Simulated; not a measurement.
**Run report: CmP, single-point calculation**

System: CmP (4 atoms in the cell).
Method: DFT PBEsol, scalar-relativistic, plane waves, PAW, spin-polarised.

The structure was built on a prototype by a generator; it need not be a known phase. Figures and captions count atoms from 1; the log counts them from 0 in places.

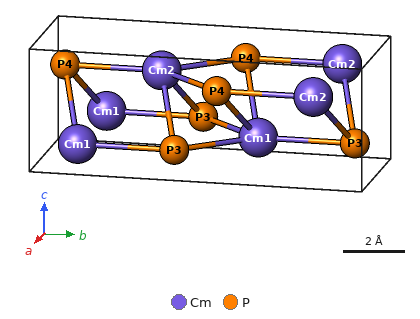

**Figure 1.** The structure as given in the input (ball-and-stick view of the cell 2 times as large as that of the calculation, set on its symmetry axes, seen slightly off an axis; atoms are numbered from 1 in the order of the input).

The input:
```yaml
crystal:
  lattice:
    - [2.1402432888, -5.6556694253, 0.0]
    - [2.1402432888, 5.6556694253, 0.0]
    - [0.0, 0.0, 4.2178214728]
  atoms:
    - { symbol: Cm, position: [0.85475, 0.14525, 0.25], spin: 7.0 }
    - { symbol: Cm, position: [0.14525, 0.85475, 0.75], spin: 7.0 }
    - { symbol: P, position: [0.564, 0.436, 0.25] }
    - { symbol: P, position: [0.436, 0.564, 0.75] }
basis:
  ecutwfc: 420
  ecutrho_ratio: 4
kpoints:
  mp_grid: { grid: [6, 6, 4] }
hamiltonian:
  xc: pbesol
scf:
  occupations: { method: gaussian, width: 0.05 }
output:
  forces: true
  stress: true
  eigenvalues: true
  populations: true
magnetization:
  spin_polarized: true
```

Hardware: 4 threads of an Arm (aarch64) CPU, shared host.

Launch command:
```bash
dft run input.yaml --threads 4 --pin off --max-ram 4096MiB --backend cpu --events-out ev --progress --plain --runs-dir out
```

What the program printed:
```
Cm: projections on atomic orbitals take those of the free atom [Xe 4f14 5d10] 5f7 6s2 6p6 6d1 7s2, of charge +0.00 (hamiltonian.pseudopotentials.projection_atoms); the dataset's partial waves leave at most 1.5e-4 of an orbital's norm unspanned inside its sphere
Engine: dft, aarch64-unknown-linux-gnu
Pseudopotentials: kind: paw
Pseudopotential: Cm, paw, valence charge 18, recommended cutoff 420 eV (normal), Cm.paw
Pseudopotential: P, paw, valence charge 5, recommended cutoff 420 eV (normal), P.paw
Functional definition: PBEsol
  exchange = pbesol_x
  correlation = pbesol_c
Crystal: 4 atoms, lattice volume = 102.109 Å³
Basis set: ecut = 420 eV, 1983 PW (Γ), exchange–correlation on 90×90×60 points (8 copies of the dense FFT grid, shifted against one another)
Bands: 36, of which v1, the nominal top of the filled ones, is band 23 counted from 1 (22 counted from 0)
Symmetry: 8 space group operations
Space group: Cmcm (ITA 63), of the structure as read, at distance tolerance 4.7e-5 Å
Magnetic group: BNS 63.457 (UNI 555), of the structure as read, at distance tolerance 4.7e-5 Å
k-points: 39 of 144
Non-local potential: Cm, projectors of the file, l = 0: 3, l = 1: 2, l = 2: 2, l = 3: 3
Non-local potential: P, projectors of the file, l = 0: 2, l = 1: 2, l = 2: 2
PAW form: soft (Blöchl's): semilocal exchange-correlation on the pseudo side does not see the compensation charge
PAW frozen core: Cm, regenerated for the run's functional, and the local potential with it (the file was generated under x = pbe(κ = 0.804, μ = 0.2195149727645171), c = pbe(β = 0.06672455060314922))
PAW frozen core: P, regenerated for the run's functional, and the local potential with it (the file was generated under x = pbe(κ = 0.804, μ = 0.2195149727645171), c = pbe(β = 0.06672455060314922))
PAW one-centre angular grid: Cm, 590 points (default); XC on 64 Gauss nodes
PAW one-centre angular grid: P, 110 points (default); XC on 64 Gauss nodes
Initial density: superposition of atomic densities (chi_scale 0.1, normalization cell, long waves kept (reshape's long-wave potential 0.03 eV rms))
Starting moments: Σ|m| = 14 μB on 2 of 4 sites
Initial wavefunctions: pseudopotential atomic-orbital guess
Functional: x = pbesol(κ = 0.804, μ = 0.12345679012345678), c = pbesol(β = 0.046)
SCF iter   1: F=—  HF=-33470.653845 eV  |F-HF|=—  |Δ(HF+E_count)|=         —  Δρ=1.70e-2 (↑1.70e-2 ↓1.26e-2)  dr2=2.32e0  dr2_m=1.69e-2  M=13.869 μB ∫|m|=14.202 μB  β_m=0.30  ethr=3.10e-3  ⟨swp⟩=6.2  Hψ=11923  notcnv=0
Mixer restart at iter 1: flushing history
preconditioner: auto → Kerker (q_TF=auto, 2.389 Å⁻¹)  [metal: Δε(μ)=0.004 eV  Ē_g=10.174 eV  σ=0.050 eV  W_gap=0.04  n_scr=26 (ndim 8)  ℏωp=23.8 eV  f_vac=0.000  D(μ)=6.53/eV (n_scr^D=68)]
spin=Collinear: Kerker preconditioning applied to the charge; magnetization (m = ρ↑ − ρ↓) channel mixes plain (no charge-response kernel on spin).
SCF iter   2: F=—  HF=-33470.470746 eV  |F-HF|=—  |Δ(HF+E_count)|=   1.83e-1  Δρ=1.11e-2 (↑1.11e-2 ↓8.31e-3)  dr2=8.62e-1  dr2_m=9.86e-3  M=13.904 μB ∫|m|=14.287 μB  β_m=0.52  ethr=3.10e-3  ⟨swp⟩=1.8  Hψ=4082  notcnv=0  defer=133
SCF iter   3: F=—  HF=-33470.403360 eV  |F-HF|=—  |Δ(HF+E_count)|=   6.74e-2  Δρ=3.02e-3 (↑2.75e-3 ↓3.02e-3)  dr2=2.88e-2  dr2_m=2.37e-3  M=14.029 μB ∫|m|=14.480 μB  β_m=0.68  ethr=1.87e-3  ⟨swp⟩=2.2  Hψ=4365  notcnv=0  defer=214
SCF iter   4: F=—  HF=-33470.414961 eV  |F-HF|=—  |Δ(HF+E_count)|=         —  Δρ=1.20e-3 (↑1.01e-3 ↓1.20e-3)  dr2=3.56e-3  dr2_m=5.61e-4  M=14.089 μB ∫|m|=14.596 μB  β_m=0.68  ethr=6.26e-5  ⟨swp⟩=2.6  Hψ=5554  notcnv=0  defer=209
Mixer restart at iter 4: flushing history
SCF iter   5: F=—  HF=-33470.416471 eV  |F-HF|=—  |Δ(HF+E_count)|=   1.51e-3  Δρ=7.09e-4 (↑4.43e-4 ↓7.09e-4)  dr2=1.04e-3  dr2_m=1.76e-4  M=14.109 μB ∫|m|=14.631 μB  β_m=0.84  ethr=7.73e-6  ⟨swp⟩=2.4  Hψ=4655  notcnv=0  defer=209
SCF iter   6: F=—  HF=-33470.417736 eV  |F-HF|=—  |Δ(HF+E_count)|=   1.27e-3  Δρ=3.42e-4 (↑3.42e-4 ↓2.22e-4)  dr2=1.45e-4  dr2_m=4.53e-5  M=14.131 μB ∫|m|=14.667 μB  β_m=0.78  ethr=2.27e-6  ⟨swp⟩=2.4  Hψ=4453  notcnv=0  defer=209
SCF iter   7: F=—  HF=-33470.417899 eV  |F-HF|=—  |Δ(HF+E_count)|=   1.63e-4  Δρ=6.78e-5 (↑6.78e-5 ↓6.28e-5)  dr2=1.21e-5  dr2_m=2.42e-6  M=14.142 μB ∫|m|=14.684 μB  β_m=0.89  ethr=3.16e-7  ⟨swp⟩=2.4  Hψ=4519  notcnv=0  defer=209
SCF iter   8: F=—  HF=-33470.417918 eV  |F-HF|=—  |Δ(HF+E_count)|=   1.83e-5  Δρ=2.56e-5 (↑1.48e-5 ↓2.56e-5)  dr2=1.04e-6  dr2_m=2.52e-7  M=14.145 μB ∫|m|=14.688 μB  β_m=0.95  ethr=2.64e-8  ⟨swp⟩=2.7  Hψ=4605  notcnv=0  defer=209
SCF iter   9: F=—  HF=-33470.417920 eV  |F-HF|=—  |Δ(HF+E_count)|=   2.42e-6  Δρ=7.09e-6 (↑5.47e-6 ↓7.09e-6)  dr2=2.21e-7  dr2_m=1.14e-8  M=14.146 μB ∫|m|=14.690 μB  β_m=0.97  ethr=2.27e-9  ⟨swp⟩=2.3  Hψ=4588  notcnv=0  defer=209
SCF iter  10: F=—  HF=-33470.417920 eV  |F-HF|=—  |Δ(HF+E_count)|=   1.29e-7  Δρ=3.28e-6 (↑1.73e-6 ↓3.28e-6)  dr2=3.35e-8  dr2_m=1.87e-9  M=14.146 μB ∫|m|=14.690 μB  β_m=0.99  ethr=4.79e-10  ⟨swp⟩=2.2  Hψ=3966  notcnv=0  defer=209
SCF iter  11: F=-33470.417920 eV  HF=-33470.417920 eV  |F-HF|=5.02e-10  |Δ(HF+E_count)|=   1.79e-8  Δρ=1.44e-6 (↑9.26e-7 ↓1.44e-6)  dr2=1.59e-9  dr2_m=1.11e-9  M=14.146 μB ∫|m|=14.690 μB  ethr=7.28e-11  ⟨swp⟩=9.6  Hψ=12997  notcnv=0
SCF 1 converged in 11 iterations: F = -33470.417920 eV  dr2 = 1.59e-9
  greatest PAW one-centre occupation: 0.994 electrons in one spin orbital (limit 2), on the Cm atom at site 1 (counted from 0), in its partial waves of l = 0
```

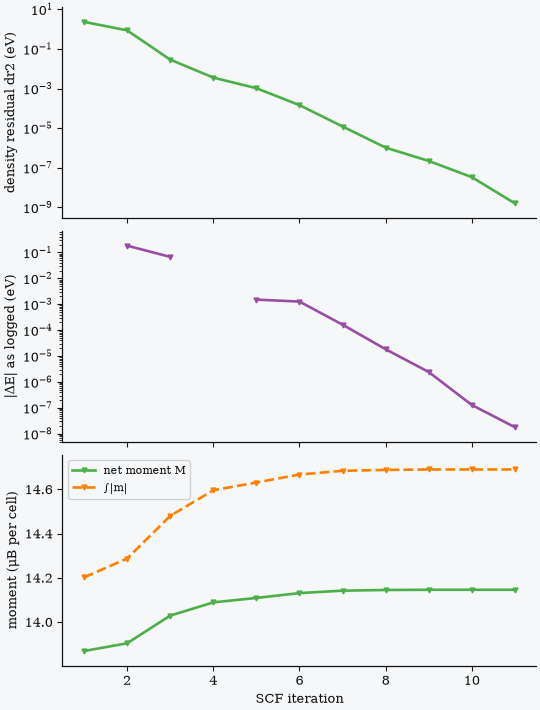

**Figure 2.** Convergence of the self-consistent field: density residual dr2, size of the energy change and magnetic moment against the SCF iteration. The residual falls at every step. The net moment goes from 13.9 to 14.1 μB per cell.

```
SCF converged after 11 iterations
Magnetization: 14.1460 μB (30.0730 up, 15.9270 down)
Absolute magnetization: 14.6905 μB (∫|ρ↑−ρ↓|, with the PAW one-centre terms)
Spin contamination: 0.2170 ħ² per cell (⟨S²⟩ above its minimum at these occupations)
Per-site moments (μB) at R_I (Å): [(6.788433500903889, 1.2961162163328326), (6.788433500903889, 1.2961162163328326), (-0.10916809985384797, 1.0552083874640277), (-0.10916809985384789, 1.0552083874640277)]
Free energy (F): -33470.417920 eV
Harris-Foulkes:  -33470.417920 eV  (|F-HF|=5.02e-10)
Internal energy: -33470.414617 eV  (E = F + TS)
E sigma→0 (E₀):  -33470.416269 eV
Entropy (-TS):   -0.003303 eV (-0.826 meV/atom)
Fermi energy:    11.917524 eV
--- Per-component energies (eV) ---
  E_band       = -13.979240
  E_kinetic    = 843.845206
  E_local      = -4078.057197  (includes V_loc(G=0)·N_el)
  E_nonlocal   = 1642.443162
  E_hartree    = 1529.053894
  E_xc         = -467.052320
  E_vxc        = -499.051294  (∫ρ·V_xc dr)
  E_paw        = -28525.429821  (= ΣΔE_a)
  E_vpaw       = -981.268958  (= ΣTr[D̂ρ^β])
  E_aug_tail   = 0.000009  (compensation charges beyond the density's cutoff)
  E_ewald      = -4415.813019
  E_core_change = 0.595469  (= ΣΔE_core)
  E_smearing   = -0.003303  (= −TS)
  E_closure    = -0.000000  (closes the sum)
  Σ components = -33470.417920   (vs F -33470.417920, Δ=0.00e0)
--- Forces (eV/Å), atoms counted from 1 ---
  atom   1  Cm     0.00000000    -0.69474701     0.00000000
  atom   2  Cm     0.00000000     0.69474701     0.00000000
  atom   3  P      0.00000000    -1.06684198     0.00000000
  atom   4  P      0.00000000     1.06684198     0.00000000
  max |Σ_I F_I| component: 0.00e0 eV/Å
--- Stress (GPa, compression-positive) ---
      -15.930099       0.000000       0.000000
        0.000000     -14.061396       0.000000
        0.000000       0.000000      -7.512241
  P = ⅓ Tr σ = -12.5012 GPa (-125.012 kbar)
--- Band table (eV; the first three rows and the last of 78) ---
  k-point 0 ↑: bands = ["-40.0811", "-40.0631", "-10.2694", "-10.0502", "-10.0003", "-9.8909", "-9.8862", "-9.8475", "-0.3449", "3.5135", "7.7307", "7.9944", "8.2802", "8.6310", "8.7457", "8.7525", "8.7713", "8.7809", "8.7969", "8.8566", "8.8676", "8.8858", "8.8890", "8.9746", "9.0299", "9.2041", "9.4508", "9.5617", "12.0244", "12.1239", "12.2302", "13.0362", "13.0576", "13.3526", "14.1541", "14.2761"]
  k-point 1 ↑: bands = ["-40.0777", "-40.0650", "-10.2120", "-10.0972", "-9.9765", "-9.9458", "-9.9322", "-9.8956", "0.1630", "3.0086", "6.9272", "8.3622", "8.3691", "8.6160", "8.7189", "8.7358", "8.7615", "8.7917", "8.8437", "8.8692", "8.8827", "8.8829", "8.9197", "8.9402", "8.9428", "9.2171", "9.3073", "10.4504", "10.6129", "11.2074", "12.5265", "12.5784", "13.6339", "14.4526", "14.6916", "15.1648"]
  k-point 2 ↑: bands = ["-40.0706", "-40.0706", "-10.1249", "-10.1249", "-10.0317", "-10.0317", "-9.9288", "-9.9288", "1.4955", "1.4955", "7.5919", "7.5919", "8.5613", "8.5613", "8.7541", "8.7541", "8.8322", "8.8322", "8.8658", "8.8658", "8.9164", "8.9164", "8.9668", "8.9668", "9.1457", "9.1457", "9.3514", "9.3514", "10.3108", "10.3108", "13.6159", "13.6159", "14.9376", "14.9376", "15.3806", "15.3806"]
  k-point 38 ↓: bands = ["-36.4026", "-36.4026", "-7.6686", "-7.6686", "-7.2292", "-7.2292", "-7.1558", "-7.1558", "1.6386", "1.6386", "7.2028", "7.2028", "9.5014", "9.5014", "11.6081", "11.6081", "12.1420", "12.1420", "12.4588", "12.4588", "12.5307", "12.5307", "12.7443", "12.7443", "12.7563", "12.7563", "12.9360", "12.9360", "13.0632", "13.0632", "13.9786", "13.9786", "14.3153", "14.3153", "15.5992", "15.5992"]
--- Löwdin populations: 4 sites ---
  site symbol       q [e]    m [muB]
     0     Cm     17.8586     7.2462
     1     Cm     17.8586     7.2462
     2      P      5.0502    -0.1798
     3      P      5.0502    -0.1798
  spilling = 0.003965 (of n_electrons = 46.000000)
```

File populations.tsv:
```
# site	symbol	l	j	q_up	q_dn
# orbitals = lowdin
# n_electrons = 46.000000
# spilling = 0.003965
# projection_atom_Cm: [Xe 4f14 5d10] 5f7 6s2 6p6 6d1 7s2
0	Cm	0_6S	-	0.984161	0.985444
0	Cm	0_7S	-	0.306075	0.252875
0	Cm	1_6P	-	2.988587	2.978025
0	Cm	2_6D	-	1.313242	0.835420
0	Cm	3_5F	-	6.960308	0.254455
1	Cm	0_6S	-	0.984161	0.985444
1	Cm	0_7S	-	0.306075	0.252875
1	Cm	1_6P	-	2.988587	2.978025
1	Cm	2_6D	-	1.313242	0.835420
1	Cm	3_5F	-	6.960308	0.254455
2	P	0_3S	-	0.774683	0.783459
2	P	1_3P	-	1.660541	1.831540
3	P	0_3S	-	0.774683	0.783459
3	P	1_3P	-	1.660541	1.831540
```

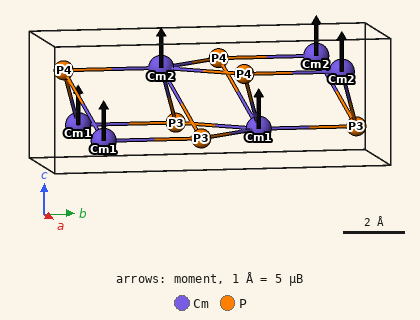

**Figure 3.** Magnetic moments of the sites as black arrows (ball-and-stick view of the cell 2 times as large as that of the calculation, set on its symmetry axes, seen slightly off an axis; atoms are numbered from 1 in the order of the input); small moments hardly show. The run is collinear, so the axis drawn is arbitrary. Site moments: Cm1, Cm2 (6.79 μB); P3, P4 (−0.11 μB). They are counted near the atoms and needn't add up to the moment of the cell.

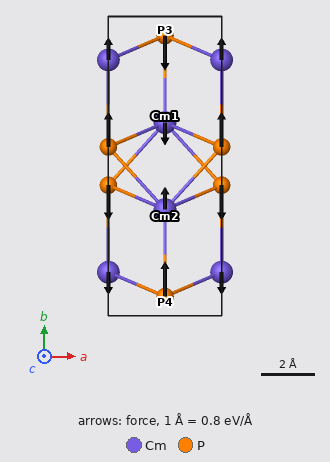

**Figure 4.** Forces on the atoms as black arrows (ball-and-stick view of the cell 2 times as large as that of the calculation, set on its symmetry axes, along the c axis; atoms are numbered from 1 in the order of the input). The largest act on P3, P4 (1.07 eV/Å); Cm1, Cm2 (0.69 eV/Å). The geometry is not a stationary point of this energy.

Key numbers:

- outcome: converged
- space group (tolerance 0.01 Å): Cmcm (63)
- electrons treated: 46
- free energy: −33470.4179 eV
- Fermi energy: 11.918 eV
- gap on the k-point mesh: none (metallic)
- net moment of the cell: 14.15 μB
- integrated absolute moment: 14.69 μB
- pressure: −12.50 GPa
- largest force (length of the vector): 1.067 eV/Å
- wall time: 12 s (CPU time 38 s)
- peak memory: 0.59 GiB

Remarks:

The electronic state found may not be the lowest one. Spin–orbit coupling is left out, which matters for Cm.
